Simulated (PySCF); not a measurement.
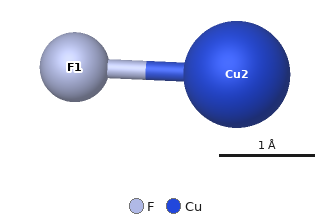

**Figure 1.** The input geometry (ball-and-stick view, seen at a tilt; atoms are numbered from 1 in the order of the input). Sticks mark near contacts.

**Run report: CuF, geometry relaxation**

CuF, computed with PBE0/pcSseg-2 tight geometry optimisation and Hessian, gas phase (PySCF 2.14.0).

The input:
```
{"job": {"xc": "PBE0", "basis": "pcSseg-2", "grid": 2, "temperatures": [350, 700], "kind": "geom"}, "charge": 0, "multiplicity": 1}
F      0.862799    -0.011851    -0.011024
Cu    -0.851772     0.016924    -0.045570
```

The first line tells a small driver script what to run in PySCF; the rest is the geometry in Å.

Command:
```bash
OMP_NUM_THREADS=1 python <driver script> task.json out
```

The program's output:
```
step   0  E = -47350.5997083 eV  max force = 1.06472
step   1  E = -47350.6156412 eV  max force = 0.53694
step   2  E = -47350.6237139 eV  max force = 0.07549
step   3  E = -47350.6238600 eV  max force = 0.00664
step   4  E = -47350.6238611 eV  max force = 0.00166
step   5  E = -47350.6238611 eV  max force = 0.00166
harmonic wavenumbers (cm-1): 604.7
```

Trajectory as extended XYZ (Å, eV, eV/Å), 6 frames, from step=0 to step=5:
```
2
Properties=species:S:1:pos:R:3:forces:R:3 step=0 energy=-47350.59971
F     0.8628   -0.0119   -0.0110    1.0647  -0.0199   0.0238
Cu   -0.8518    0.0169   -0.0456   -1.0647   0.0199  -0.0238
2
Properties=species:S:1:pos:R:3:forces:R:3 step=1 energy=-47350.61564
F     0.9014   -0.0125   -0.0102   -0.5369   0.0078  -0.0095
Cu   -0.8904    0.0176   -0.0463    0.5369  -0.0078   0.0095
2
Properties=species:S:1:pos:R:3:forces:R:3 step=2 energy=-47350.62371
F     0.8884   -0.0123   -0.0105   -0.0755  -0.0002   0.0001
Cu   -0.8774    0.0174   -0.0461    0.0755   0.0002  -0.0001
2
Properties=species:S:1:pos:R:3:forces:R:3 step=3 energy=-47350.62386
F     0.8863   -0.0122   -0.0106    0.0066  -0.0016   0.0018
Cu   -0.8753    0.0173   -0.0460   -0.0066   0.0016  -0.0018
2
Properties=species:S:1:pos:R:3:forces:R:3 step=4 energy=-47350.62386
F     0.8865   -0.0122   -0.0105   -0.0001  -0.0015   0.0017
Cu   -0.8755    0.0173   -0.0460    0.0001   0.0015  -0.0017
2
Properties=species:S:1:pos:R:3:forces:R:3 step=5 energy=-47350.62386
F     0.8865   -0.0122   -0.0105   -0.0001  -0.0015   0.0017
Cu   -0.8755    0.0173   -0.0460    0.0001   0.0015  -0.0017
```

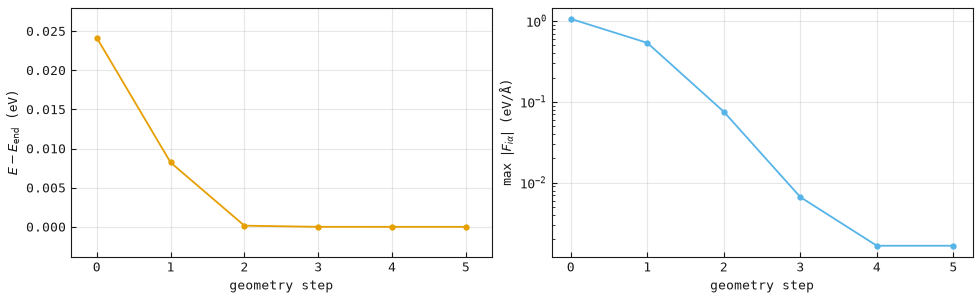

**Figure 2.** Progress of the relaxation, step by step (steps are counted from 0).

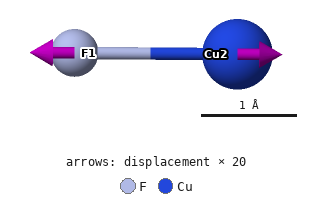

**Figure 3.** The starting structure with the displacements as pink arrows, magnified 20 times (ball-and-stick view, seen at a tilt). The two geometries are laid on each other by the best rigid fit. The largest moves after the best rigid fit, 0.024 Å, are those of F1 and Cu2. Largest moves by element: F 0.024 Å, Cu 0.024 Å. Among the contacts that change: F1–Cu2 1.715 → 1.763 Å. The energy falls by 0.024 eV in 5 geometry steps. The largest force component goes from 1.1 to 0.0017 eV/Å. (Atoms are counted from 1 in the order of the input.)

Summary:

| quantity | value |
| --- | --- |
| outcome | converged |
| wavenumbers, lowest and highest | 605 cm⁻¹ |
| hardware | 1 CPU thread, shared host |
| wall time | 43 s |
| peak memory | 0.52 GiB |

Hardware: one thread of Intel Xeon at 2.8 GHz. The machine was shared with other jobs.
